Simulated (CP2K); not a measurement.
# CH4AlNO (SMILES C1[NH][AlH][O]1): GFN1-xTB

Aim: the vertical singlet–triplet gap of CH4AlNO at GFN1-xTB, from 2 runs. 

Program for the calculation: CP2K 2026.2.

3 further runs of the same task are left out: 1 that didn't finish, 2 set aside as unsound or not needed.

## 1. The structure to begin with

CH4AlNO: 8 atoms, total charge 0, spin state singlet. SMILES: `C1[NH][AlH][O]1`. The shape is that of a PBE0-D4/def2-TZVP optimisation.

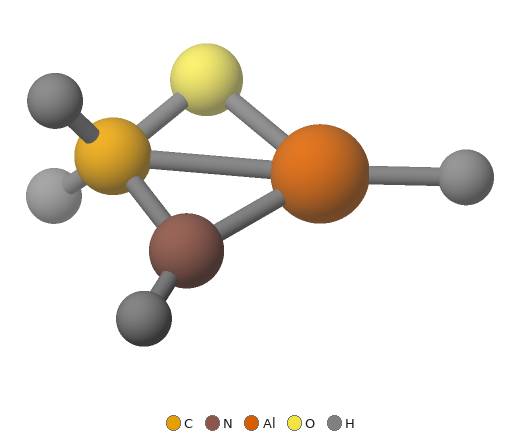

The structure, seen from a chosen angle (carbon amber, nitrogen brown, aluminium orange, oxygen yellow, hydrogen grey).

## 2. A single-point energy at GFN1-xTB

qs.inp

```
&FORCE_EVAL
 METHOD QS
 &DFT
  CHARGE 0
  MULTIPLICITY 1
  # Quickstep
  &QS
   METHOD XTB
   EPS_DEFAULT 1.0E-10
   &XTB
    GFN_TYPE 1
    CHECK_ATOMIC_CHARGES F
   &END XTB
  &END QS
  # isolated system
  &POISSON
   PERIODIC NONE
   POISSON_SOLVER ANALYTIC
  &END POISSON
  &SCF
   SCF_GUESS ATOMIC
   EPS_SCF 1.0E-06
   MAX_SCF 150
   &DIAGONALIZATION
    ALGORITHM STANDARD
   &END DIAGONALIZATION
   &MIXING
    METHOD BROYDEN_MIXING
    ALPHA 0.2
    NBUFFER 8
   &END MIXING
  &END SCF
  # extra output
  &PRINT
   &MOMENTS
    PERIODIC F
    REFERENCE COM
    MAX_MOMENT 1
   &END MOMENTS
   &MO ON
    ENERGIES T
    OCCUPATION_NUMBERS T
    NDIGITS 6
    &EACH
     QS_SCF 0
    &END EACH
    ADD_LAST NUMERIC
   &END MO
   &HIRSHFELD OFF
   &END HIRSHFELD
  &END PRINT
 &END DFT
 &SUBSYS
  &CELL
   ABC [angstrom] 12.2 14.3 12.4
   PERIODIC NONE
  &END CELL
  &COORD
   UNIT bohr
   C     -0.4799904     1.4399713    -0.8314795
   N      1.0901830     0.4782897     1.2372037
   Al     0.0682191    -2.5690827     0.3951417
   O     -1.5505203    -0.8108815    -1.8424830
   H      0.6281450     2.4129913    -2.2931827
   H     -1.9889367     2.7041981    -0.1713982
   H      2.0932496     1.6761871     2.3083005
   H      0.3136945    -5.4397656     1.0922617
  &END COORD
  &TOPOLOGY
   &CENTER_COORDINATES
   &END CENTER_COORDINATES
  &END TOPOLOGY
 &END SUBSYS
&END FORCE_EVAL

&GLOBAL
 PROJECT_NAME qs
 RUN_TYPE ENERGY
 PRINT_LEVEL MEDIUM
&END GLOBAL
```

Launch:

```bash
$ OMP_NUM_THREADS=1 cp2k.psmp qs.inp > qs.out
```

Output:

```text
CP2K| version string:                                       CP2K version 2026.2
[...]
 GLOBAL| Method name                                                        CP2K
[...]
 GLOBAL| Run type                                                         ENERGY
[...]
                             - Atoms:                                          8
[...]
                             - Spherical basis functions:                     29
[...]
 Number of electrons:                                                         22
[...]
     1 NoMix/Diag. 0.20E+00    0.0     1.31023113       -13.2084913842 -1.32E+01
[...]
    51 Broy./Diag. 0.20E+00    0.0     0.00000068       -13.4700366220  7.46E-07
  *** SCF run converged in    51 steps ***
[...]
 TB_DIPOLE| Moment [Debye]          1.33924870      -0.15506554       1.67188951
 TB_DIPOLE| Derivative [a.u.]       0.00000000       0.00000000       0.00000000
[...]
 ENERGY| Total FORCE_EVAL ( QS ) energy [hartree]            -13.470036621990960
[...]
```

Run time: 0.4 s. Hardware: 1 thread of Arm Neoverse V1, shared host.

## 3. The triplet at the same level

molecule.inp

```
&FORCE_EVAL
    METHOD QS
    &DFT
        CHARGE 0
        MULTIPLICITY 3
        UKS T
        ! Quickstep
        &QS
            METHOD XTB
            EPS_DEFAULT 1.0E-10
            &XTB
                GFN_TYPE 1
                CHECK_ATOMIC_CHARGES F
            &END XTB
        &END QS
        ! no periodic images
        &POISSON
            PERIODIC NONE
            POISSON_SOLVER ANALYTIC
        &END POISSON
        ! self-consistent field
        &SCF
            SCF_GUESS ATOMIC
            EPS_SCF 1.0E-06
            MAX_SCF 150
            &DIAGONALIZATION
                ALGORITHM STANDARD
            &END DIAGONALIZATION
            &MIXING
                METHOD BROYDEN_MIXING
                ALPHA 0.2
                NBUFFER 8
            &END MIXING
        &END SCF
        &PRINT
            &MOMENTS
                PERIODIC F
                REFERENCE COM
                MAX_MOMENT 1
            &END MOMENTS
            &MO ON
                ENERGIES T
                OCCUPATION_NUMBERS T
                NDIGITS 6
                &EACH
                    QS_SCF 0
                &END EACH
                ADD_LAST NUMERIC
            &END MO
            &HIRSHFELD OFF
            &END HIRSHFELD
        &END PRINT
    &END DFT
    &SUBSYS
        &CELL
            ABC [angstrom] 12.2 14.3 12.4
            PERIODIC NONE
        &END CELL
        &COORD
            UNIT bohr
            C     -0.4799904     1.4399713    -0.8314795
            N      1.0901830     0.4782897     1.2372037
            Al     0.0682191    -2.5690827     0.3951417
            O     -1.5505203    -0.8108815    -1.8424830
            H      0.6281450     2.4129913    -2.2931827
            H     -1.9889367     2.7041981    -0.1713982
            H      2.0932496     1.6761871     2.3083005
            H      0.3136945    -5.4397656     1.0922617
        &END COORD
        &TOPOLOGY
            &CENTER_COORDINATES
            &END CENTER_COORDINATES
        &END TOPOLOGY
    &END SUBSYS
&END FORCE_EVAL

&GLOBAL
    PROJECT molecule
    RUN_TYPE ENERGY
    PRINT_LEVEL MEDIUM
&END GLOBAL
```

Launch:

```bash
$ OMP_NUM_THREADS=1 cp2k.psmp -i molecule.inp > molecule.out 2>&1
```

Output:

```text
CP2K| version string:                                       CP2K version 2026.2
[...]
 GLOBAL| Method name                                                        CP2K
[...]
 GLOBAL| Run type                                                         ENERGY
[...]
                             - Atoms:                                          8
[...]
                             - Spherical basis functions:                     29
[...]
 Number of electrons:                                                         12
[...]
     1 NoMix/Diag. 0.20E+00    0.0     0.70854471       -13.0676336768 -1.31E+01
[...]
    44 Broy./Diag. 0.20E+00    0.0     0.00000057       -13.2935859814  1.19E-06
  *** SCF run converged in    44 steps ***
[...]
 TB_DIPOLE| Moment [Debye]          1.66118295       3.93372259       1.50769506
 TB_DIPOLE| Derivative [a.u.]       0.00000000       0.00000000       0.00000000
[...]
 ENERGY| Total FORCE_EVAL ( QS ) energy [hartree]            -13.293585981391919
[...]
```

Run time: 0.43 s. Hardware: 1 thread of Arm Neoverse V1, shared host.

## 4. Summary of results

Level: GFN1-xTB.

| quantity | value |
| --- | --- |
| singlet: total energy | -13.47004 Eh |
| singlet: dipole moment (from atomic charges alone) | 2.15 D |
| singlet: HOMO energy | -10.26 eV |
| singlet: dispersion energy | -5.06 kJ/mol |
| triplet: total energy | -13.29359 Eh |
| triplet: dipole moment (from atomic charges alone) | 4.53 D |
| triplet: HOMO energy (highest over α and β) | -5.85 eV |
| triplet: dispersion energy | -5.06 kJ/mol |
| vertical energy of the triplet above the singlet | 4.801 eV |

In words: The method runs without spin polarisation, so open shells lack the exchange term that lowers high spin: such gaps come out too high and can have the wrong sign. At this shape the triplet lies 4.80 eV (463 kJ/mol) above the singlet. The dipole (singlet) comes from point charges on the atoms alone, without atomic dipoles, so it is partial. The dipole (triplet) comes from point charges on the atoms alone, without atomic dipoles, so it is partial.
